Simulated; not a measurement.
# 59SiO₂–41ZnO (mol %) glass: distribution of bond angles

A 59SiO₂–41ZnO (mol %) glass at 3.36 g/cm³. The cell comes from a melt at 4000 K, run with the pair potential of Pedone and co-workers (2006) and cooled to 300 K at 50 K/ps. After that the atoms were relaxed with PBEsol in the fixed cell.

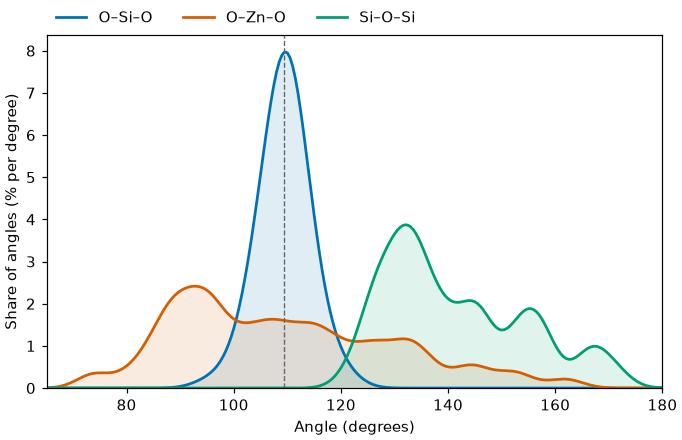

The O–Si–O angles average 109.4° with a standard deviation of 4.5°; every Si atom has four neighbours, and a regular tetrahedron has 109.5° (dashed). The O–Zn–O angles average 109.5° with a standard deviation of 20.4°; 18 of the 22 Zn atoms have four neighbours and 4 three, counted to 2.4 Å. The Si–O–Si angles average 141.4° with a standard deviation of 13.1°. The curves are smoothed by 3°.

Unless a measurement is named, the values are calculated.

The run (relaxation of atoms, PBEsol, Zn11Si16O43, 140 atoms, k-mesh 1×1×1, cutoff 420 eV) took 7.5 min on 4 threads of Arm Neoverse V2, shared host.
